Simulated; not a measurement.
Molecular dynamics of CH$_{7}$BrOSi (part 1 of 3)

System: CH$_{7}$BrOSi.
Method: RKS LDA/def2-SVP.

It belongs to a series of runs on one base structure; here: dynamics from the highest image of the converged band. Figures and captions count atoms from 1; the log counts them from 0 in places.

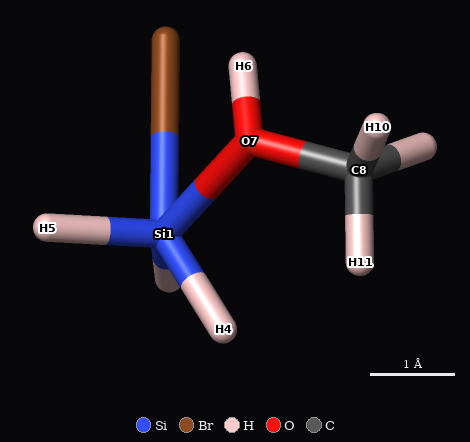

**Figure 1.** The structure as given in the input (stick view, seen at a tilt; atoms are numbered from 1 in the order of the input).

### Input
```yaml
crystal:
  periodic: [false, false, false]
  atoms:
    - { symbol: Si, position_ang: [-0.432341, 0.661334, -1.157589] }
    - { symbol: Br, position_ang: [2.043933, 0.409406, -1.643278] }
    - { symbol: H, position_ang: [-0.65184, 0.019598, -2.504566] }
    - { symbol: H, position_ang: [-1.704389, 0.213947, -0.435682] }
    - { symbol: H, position_ang: [-0.458856, 2.156696, -1.201988] }
    - { symbol: H, position_ang: [1.373218, 0.214232, 0.224089] }
    - { symbol: O, position_ang: [0.393255, 0.26822, 0.544357] }
    - { symbol: C, position_ang: [-0.042317, -0.784746, 1.381606] }
    - { symbol: H, position_ang: [0.378117, -1.760693, 1.051883] }
    - { symbol: H, position_ang: [0.25169, -0.576087, 2.43091] }
    - { symbol: H, position_ang: [-1.150471, -0.821907, 1.310158] }
basis:
  gaussian: { orbitals: def2-SVP }
hamiltonian:
  xc: lda
md:
  timestep: 0.5
  n_steps: 200
  ensemble: nve
  temperature: 100.0
  initial_velocities: maxwell_boltzmann
  seed: 5352
```

Launched with:
```bash
dft run input.yaml --threads 2 --pin off --max-ram 3072MiB --backend cpu --events-out ev --progress --plain --runs-dir out
```

### Log
```
Engine: dft, aarch64-unknown-linux-gnu
Functional definition: SPW92
  exchange = slater_x
  correlation = pw_c
1248 factors; their error is unknown
mean field evaluation 1: about -80949.4767 eV, gradient 4.6e1 eV
mean field evaluation 2: about -80940.8764 eV, gradient 8.0e1 eV
mean field evaluation 4: about -80954.1882 eV, gradient 5.6e0 eV
mean field evaluation 8: about -80954.1472 eV, gradient 1.6e-1 eV
mean field evaluation 16: about -80954.1473 eV, gradient 3.5e-5 eV
mean field -80954.14725723 eV, -2975.0100390114 hartree, gradient 3.5e-5 eV, S^2 0.000000; 0 other end points of the search recorded, 0 dependent functions left out
the calculation of the forces begins
reference -80954.14729207 eV, -2975.0100402916 hartree; 35, 35 occupied and 78, 78 virtual orbitals, 1248 factors
md step     0: t =     0.00 fs  T =   100.0 K  F+E_penalty+E_count = -80954.14725723 eV  E_kin = 0.116334 eV  conserved = -80954.03092323 eV  (26 SCF iters)
these checks for a lower state are left out or cut short: starts, cluster_reference, orbital_swaps, neighbouring_geometries, increment
1248 factors; their error is unknown
mean field -80954.14472376 eV, -2975.0099459080 hartree, gradient 1.9e-5 eV, S^2 0.000000; 0 other end points of the search recorded, 0 dependent functions left out
the calculation of the forces begins
reference -80954.14475858 eV, -2975.0099471877 hartree; 35, 35 occupied and 78, 78 virtual orbitals, 1248 factors
md step     1: t =     0.50 fs  T =    97.8 K  F+E_penalty+E_count = -80954.14472376 eV  E_kin = 0.113824 eV  conserved = -80954.03090001 eV  (30 SCF iters)
[... from here on the SCF iterations and repeated set-up lines of each step are left out, up to the last step ...]
md step     2: t =     1.00 fs  T =    91.7 K  F+E_penalty+E_count = -80954.13752278 eV  E_kin = 0.106692 eV  conserved = -80954.03083033 eV  (30 SCF iters)
md step     3: t =     1.50 fs  T =    82.6 K  F+E_penalty+E_count = -80954.12677459 eV  E_kin = 0.096047 eV  conserved = -80954.03072789 eV  (30 SCF iters)
md step     4: t =     2.00 fs  T =    71.8 K  F+E_penalty+E_count = -80954.11410412 eV  E_kin = 0.083488 eV  conserved = -80954.03061636 eV  (30 SCF iters)
md step     5: t =     2.50 fs  T =    60.8 K  F+E_penalty+E_count = -80954.10127889 eV  E_kin = 0.070760 eV  conserved = -80954.03051931 eV  (30 SCF iters)
md step     6: t =     3.00 fs  T =    51.0 K  F+E_penalty+E_count = -80954.08983744 eV  E_kin = 0.059382 eV  conserved = -80954.03045502 eV  (29 SCF iters)
md step     7: t =     3.50 fs  T =    43.3 K  F+E_penalty+E_count = -80954.08080087 eV  E_kin = 0.050369 eV  conserved = -80954.03043203 eV  (29 SCF iters)
md step     8: t =     4.00 fs  T =    37.9 K  F+E_penalty+E_count = -80954.07453992 eV  E_kin = 0.044092 eV  conserved = -80954.03044743 eV  (30 SCF iters)
md step     9: t =     4.50 fs  T =    34.7 K  F+E_penalty+E_count = -80954.07081999 eV  E_kin = 0.040331 eV  conserved = -80954.03048900 eV  (30 SCF iters)
md step    10: t =     5.00 fs  T =    33.1 K  F+E_penalty+E_count = -80954.06899058 eV  E_kin = 0.038450 eV  conserved = -80954.03054010 eV  (29 SCF iters)
md step    11: t =     5.50 fs  T =    32.4 K  F+E_penalty+E_count = -80954.06824701 eV  E_kin = 0.037662 eV  conserved = -80954.03058452 eV  (29 SCF iters)
md step    12: t =     6.00 fs  T =    32.0 K  F+E_penalty+E_count = -80954.06788378 eV  E_kin = 0.037273 eV  conserved = -80954.03061123 eV  (30 SCF iters)
md step    13: t =     6.50 fs  T =    31.7 K  F+E_penalty+E_count = -80954.06747076 eV  E_kin = 0.036855 eV  conserved = -80954.03061613 eV  (30 SCF iters)
md step    14: t =     7.00 fs  T =    31.2 K  F+E_penalty+E_count = -80954.06691776 eV  E_kin = 0.036316 eV  conserved = -80954.03060182 eV  (29 SCF iters)
md step    15: t =     7.50 fs  T =    30.8 K  F+E_penalty+E_count = -80954.06642964 eV  E_kin = 0.035852 eV  conserved = -80954.03057755 eV  (29 SCF iters)
md step    16: t =     8.00 fs  T =    30.8 K  F+E_penalty+E_count = -80954.06637673 eV  E_kin = 0.035823 eV  conserved = -80954.03055332 eV  (29 SCF iters)
md step    17: t =     8.50 fs  T =    31.5 K  F+E_penalty+E_count = -80954.06713854 eV  E_kin = 0.036602 eV  conserved = -80954.03053638 eV  (27 SCF iters)
md step    18: t =     9.00 fs  T =    33.0 K  F+E_penalty+E_count = -80954.06897422 eV  E_kin = 0.038442 eV  conserved = -80954.03053208 eV  (30 SCF iters)
md step    19: t =     9.50 fs  T =    35.6 K  F+E_penalty+E_count = -80954.07194840 eV  E_kin = 0.041408 eV  conserved = -80954.03054010 eV  (30 SCF iters)
md step    20: t =    10.00 fs  T =    39.0 K  F+E_penalty+E_count = -80954.07593530 eV  E_kin = 0.045379 eV  conserved = -80954.03055582 eV  (30 SCF iters)
md step    21: t =    10.50 fs  T =    43.1 K  F+E_penalty+E_count = -80954.08068556 eV  E_kin = 0.050112 eV  conserved = -80954.03057376 eV  (30 SCF iters)
md step    22: t =    11.00 fs  T =    47.6 K  F+E_penalty+E_count = -80954.08591942 eV  E_kin = 0.055331 eV  conserved = -80954.03058817 eV  (29 SCF iters)
md step    23: t =    11.50 fs  T =    52.3 K  F+E_penalty+E_count = -80954.09141308 eV  E_kin = 0.060817 eV  conserved = -80954.03059638 eV  (29 SCF iters)
md step    24: t =    12.00 fs  T =    57.1 K  F+E_penalty+E_count = -80954.09703813 eV  E_kin = 0.066438 eV  conserved = -80954.03060031 eV  (30 SCF iters)
md step    25: t =    12.50 fs  T =    62.0 K  F+E_penalty+E_count = -80954.10273464 eV  E_kin = 0.072130 eV  conserved = -80954.03060494 eV  (29 SCF iters)
md step    26: t =    13.00 fs  T =    66.9 K  F+E_penalty+E_count = -80954.10842778 eV  E_kin = 0.077810 eV  conserved = -80954.03061742 eV  (30 SCF iters)
md step    27: t =    13.50 fs  T =    71.6 K  F+E_penalty+E_count = -80954.11391909 eV  E_kin = 0.083276 eV  conserved = -80954.03064318 eV  (29 SCF iters)
md step    28: t =    14.00 fs  T =    75.8 K  F+E_penalty+E_count = -80954.11880678 eV  E_kin = 0.088125 eV  conserved = -80954.03068177 eV  (29 SCF iters)
md step    29: t =    14.50 fs  T =    78.9 K  F+E_penalty+E_count = -80954.12248749 eV  E_kin = 0.091760 eV  conserved = -80954.03072709 eV  (29 SCF iters)
md step    30: t =    15.00 fs  T =    80.4 K  F+E_penalty+E_count = -80954.12425501 eV  E_kin = 0.093487 eV  conserved = -80954.03076775 eV  (29 SCF iters)
md step    31: t =    15.50 fs  T =    79.7 K  F+E_penalty+E_count = -80954.12347893 eV  E_kin = 0.092688 eV  conserved = -80954.03079082 eV  (30 SCF iters)
md step    32: t =    16.00 fs  T =    76.5 K  F+E_penalty+E_count = -80954.11980559 eV  E_kin = 0.089020 eV  conserved = -80954.03078549 eV  (29 SCF iters)
md step    33: t =    16.50 fs  T =    71.0 K  F+E_penalty+E_count = -80954.11331966 eV  E_kin = 0.082570 eV  conserved = -80954.03074978 eV  (30 SCF iters)
md step    34: t =    17.00 fs  T =    63.5 K  F+E_penalty+E_count = -80954.10459912 eV  E_kin = 0.073913 eV  conserved = -80954.03068571 eV  (30 SCF iters)
md step    35: t =    17.50 fs  T =    55.1 K  F+E_penalty+E_count = -80954.09466209 eV  E_kin = 0.064058 eV  conserved = -80954.03060452 eV  (30 SCF iters)
md step    36: t =    18.00 fs  T =    46.7 K  F+E_penalty+E_count = -80954.08479644 eV  E_kin = 0.054275 eV  conserved = -80954.03052125 eV  (27 SCF iters)
md step    37: t =    18.50 fs  T =    39.4 K  F+E_penalty+E_count = -80954.07632395 eV  E_kin = 0.045872 eV  conserved = -80954.03045167 eV  (31 SCF iters)
md step    38: t =    19.00 fs  T =    34.3 K  F+E_penalty+E_count = -80954.07035095 eV  E_kin = 0.039942 eV  conserved = -80954.03040888 eV  (30 SCF iters)
md step    39: t =    19.50 fs  T =    31.9 K  F+E_penalty+E_count = -80954.06756084 eV  E_kin = 0.037160 eV  conserved = -80954.03040048 eV  (29 SCF iters)
md step    40: t =    20.00 fs  T =    32.4 K  F+E_penalty+E_count = -80954.06809165 eV  E_kin = 0.037664 eV  conserved = -80954.03042744 eV  (30 SCF iters)
md step    41: t =    20.50 fs  T =    35.3 K  F+E_penalty+E_count = -80954.07151952 eV  E_kin = 0.041036 eV  conserved = -80954.03048398 eV  (30 SCF iters)
md step    42: t =    21.00 fs  T =    39.9 K  F+E_penalty+E_count = -80954.07695106 eV  E_kin = 0.046393 eV  conserved = -80954.03055853 eV  (30 SCF iters)
md step    43: t =    21.50 fs  T =    45.2 K  F+E_penalty+E_count = -80954.08320997 eV  E_kin = 0.052575 eV  conserved = -80954.03063520 eV  (30 SCF iters)
md step    44: t =    22.00 fs  T =    50.2 K  F+E_penalty+E_count = -80954.08908750 eV  E_kin = 0.058391 eV  conserved = -80954.03069638 eV  (31 SCF iters)
md step    45: t =    22.50 fs  T =    54.0 K  F+E_penalty+E_count = -80954.09360817 eV  E_kin = 0.062878 eV  conserved = -80954.03073015 eV  (30 SCF iters)
md step    46: t =    23.00 fs  T =    56.3 K  F+E_penalty+E_count = -80954.09623173 eV  E_kin = 0.065501 eV  conserved = -80954.03073110 eV  (30 SCF iters)
md step    47: t =    23.50 fs  T =    56.9 K  F+E_penalty+E_count = -80954.09693644 eV  E_kin = 0.066234 eV  conserved = -80954.03070256 eV  (31 SCF iters)
md step    48: t =    24.00 fs  T =    56.3 K  F+E_penalty+E_count = -80954.09615400 eV  E_kin = 0.065497 eV  conserved = -80954.03065748 eV  (30 SCF iters)
md step    49: t =    24.50 fs  T =    55.0 K  F+E_penalty+E_count = -80954.09457634 eV  E_kin = 0.063965 eV  conserved = -80954.03061132 eV  (30 SCF iters)
md step    50: t =    25.00 fs  T =    53.6 K  F+E_penalty+E_count = -80954.09291782 eV  E_kin = 0.062341 eV  conserved = -80954.03057663 eV  (29 SCF iters)
md step    51: t =    25.50 fs  T =    52.6 K  F+E_penalty+E_count = -80954.09171899 eV  E_kin = 0.061159 eV  conserved = -80954.03055956 eV  (30 SCF iters)
md step    52: t =    26.00 fs  T =    52.2 K  F+E_penalty+E_count = -80954.09125114 eV  E_kin = 0.060693 eV  conserved = -80954.03055862 eV  (31 SCF iters)
md step    53: t =    26.50 fs  T =    52.4 K  F+E_penalty+E_count = -80954.09153393 eV  E_kin = 0.060966 eV  conserved = -80954.03056792 eV  (30 SCF iters)
md step    54: t =    27.00 fs  T =    53.2 K  F+E_penalty+E_count = -80954.09242675 eV  E_kin = 0.061847 eV  conserved = -80954.03057994 eV  (27 SCF iters)
md step    55: t =    27.50 fs  T =    54.3 K  F+E_penalty+E_count = -80954.09374082 eV  E_kin = 0.063151 eV  conserved = -80954.03058971 eV  (30 SCF iters)
md step    56: t =    28.00 fs  T =    55.6 K  F+E_penalty+E_count = -80954.09531843 eV  E_kin = 0.064723 eV  conserved = -80954.03059568 eV  (30 SCF iters)
md step    57: t =    28.50 fs  T =    57.1 K  F+E_penalty+E_count = -80954.09705592 eV  E_kin = 0.066456 eV  conserved = -80954.03060017 eV  (30 SCF iters)
md step    58: t =    29.00 fs  T =    58.7 K  F+E_penalty+E_count = -80954.09887003 eV  E_kin = 0.068263 eV  conserved = -80954.03060739 eV  (30 SCF iters)
md step    59: t =    29.50 fs  T =    60.2 K  F+E_penalty+E_count = -80954.10063396 eV  E_kin = 0.070013 eV  conserved = -80954.03062121 eV  (30 SCF iters)
md step    60: t =    30.00 fs  T =    61.4 K  F+E_penalty+E_count = -80954.10212023 eV  E_kin = 0.071478 eV  conserved = -80954.03064256 eV  (30 SCF iters)
md step    61: t =    30.50 fs  T =    62.2 K  F+E_penalty+E_count = -80954.10298799 eV  E_kin = 0.072320 eV  conserved = -80954.03066830 eV  (29 SCF iters)
md step    62: t =    31.00 fs  T =    62.0 K  F+E_penalty+E_count = -80954.10283494 eV  E_kin = 0.072144 eV  conserved = -80954.03069118 eV  (29 SCF iters)
md step    63: t =    31.50 fs  T =    60.7 K  F+E_penalty+E_count = -80954.10131055 eV  E_kin = 0.070608 eV  conserved = -80954.03070271 eV  (30 SCF iters)
md step    64: t =    32.00 fs  T =    58.1 K  F+E_penalty+E_count = -80954.09825484 eV  E_kin = 0.067562 eV  conserved = -80954.03069308 eV  (30 SCF iters)
md step    65: t =    32.50 fs  T =    54.3 K  F+E_penalty+E_count = -80954.09382848 eV  E_kin = 0.063168 eV  conserved = -80954.03066031 eV  (30 SCF iters)
md step    66: t =    33.00 fs  T =    49.8 K  F+E_penalty+E_count = -80954.08856466 eV  E_kin = 0.057959 eV  conserved = -80954.03060614 eV  (29 SCF iters)
md step    67: t =    33.50 fs  T =    45.4 K  F+E_penalty+E_count = -80954.08333045 eV  E_kin = 0.052791 eV  conserved = -80954.03053994 eV  (29 SCF iters)
md step    68: t =    34.00 fs  T =    41.9 K  F+E_penalty+E_count = -80954.07917607 eV  E_kin = 0.048700 eV  conserved = -80954.03047656 eV  (30 SCF iters)
md step    69: t =    34.50 fs  T =    40.1 K  F+E_penalty+E_count = -80954.07710033 eV  E_kin = 0.046668 eV  conserved = -80954.03043283 eV  (30 SCF iters)
md step    70: t =    35.00 fs  T =    40.7 K  F+E_penalty+E_count = -80954.07778802 eV  E_kin = 0.047366 eV  conserved = -80954.03042248 eV  (29 SCF iters)
md step    71: t =    35.50 fs  T =    43.8 K  F+E_penalty+E_count = -80954.08139685 eV  E_kin = 0.050945 eV  conserved = -80954.03045139 eV  (30 SCF iters)
md step    72: t =    36.00 fs  T =    49.0 K  F+E_penalty+E_count = -80954.08746844 eV  E_kin = 0.056954 eV  conserved = -80954.03051472 eV  (30 SCF iters)
md step    73: t =    36.50 fs  T =    55.4 K  F+E_penalty+E_count = -80954.09500491 eV  E_kin = 0.064407 eV  conserved = -80954.03059779 eV  (27 SCF iters)
md step    74: t =    37.00 fs  T =    61.9 K  F+E_penalty+E_count = -80954.10269835 eV  E_kin = 0.072018 eV  conserved = -80954.03068029 eV  (29 SCF iters)
md step    75: t =    37.50 fs  T =    67.5 K  F+E_penalty+E_count = -80954.10924723 eV  E_kin = 0.078505 eV  conserved = -80954.03074175 eV  (30 SCF iters)
md step    76: t =    38.00 fs  T =    71.3 K  F+E_penalty+E_count = -80954.11366961 eV  E_kin = 0.082900 eV  conserved = -80954.03076949 eV  (30 SCF iters)
md step    77: t =    38.50 fs  T =    72.9 K  F+E_penalty+E_count = -80954.11551659 eV  E_kin = 0.084758 eV  conserved = -80954.03075871 eV  (29 SCF iters)
md step    78: t =    39.00 fs  T =    72.4 K  F+E_penalty+E_count = -80954.11494326 eV  E_kin = 0.084227 eV  conserved = -80954.03071577 eV  (29 SCF iters)
md step    79: t =    39.50 fs  T =    70.5 K  F+E_penalty+E_count = -80954.11261695 eV  E_kin = 0.081964 eV  conserved = -80954.03065317 eV  (30 SCF iters)
md step    80: t =    40.00 fs  T =    67.8 K  F+E_penalty+E_count = -80954.10950833 eV  E_kin = 0.078920 eV  conserved = -80954.03058880 eV  (30 SCF iters)
md step    81: t =    40.50 fs  T =    65.4 K  F+E_penalty+E_count = -80954.10661834 eV  E_kin = 0.076080 eV  conserved = -80954.03053875 eV  (29 SCF iters)
md step    82: t =    41.00 fs  T =    63.8 K  F+E_penalty+E_count = -80954.10472657 eV  E_kin = 0.074213 eV  conserved = -80954.03051330 eV  (30 SCF iters)
md step    83: t =    41.50 fs  T =    63.4 K  F+E_penalty+E_count = -80954.10422770 eV  E_kin = 0.073712 eV  conserved = -80954.03051541 eV  (30 SCF iters)
md step    84: t =    42.00 fs  T =    64.1 K  F+E_penalty+E_count = -80954.10509324 eV  E_kin = 0.074555 eV  conserved = -80954.03053869 eV  (29 SCF iters)
md step    85: t =    42.50 fs  T =    65.7 K  F+E_penalty+E_count = -80954.10696527 eV  E_kin = 0.076394 eV  conserved = -80954.03057174 eV  (30 SCF iters)
md step    86: t =    43.00 fs  T =    67.7 K  F+E_penalty+E_count = -80954.10933442 eV  E_kin = 0.078733 eV  conserved = -80954.03060172 eV  (29 SCF iters)
md step    87: t =    43.50 fs  T =    69.7 K  F+E_penalty+E_count = -80954.11173769 eV  E_kin = 0.081118 eV  conserved = -80954.03061962 eV  (29 SCF iters)
md step    88: t =    44.00 fs  T =    71.6 K  F+E_penalty+E_count = -80954.11390093 eV  E_kin = 0.083279 eV  conserved = -80954.03062228 eV  (29 SCF iters)
md step    89: t =    44.50 fs  T =    73.2 K  F+E_penalty+E_count = -80954.11578217 eV  E_kin = 0.085168 eV  conserved = -80954.03061420 eV  (30 SCF iters)
md step    90: t =    45.00 fs  T =    74.7 K  F+E_penalty+E_count = -80954.11750508 eV  E_kin = 0.086900 eV  conserved = -80954.03060458 eV  (30 SCF iters)
```

Timing: the LDA/def2-SVP dynamics run behind this (11 atoms in its input) took 4.7 min on 2 threads of Arm Neoverse V1, with a peak memory of 0.18 GiB. The host was shared, and the program was a development build.
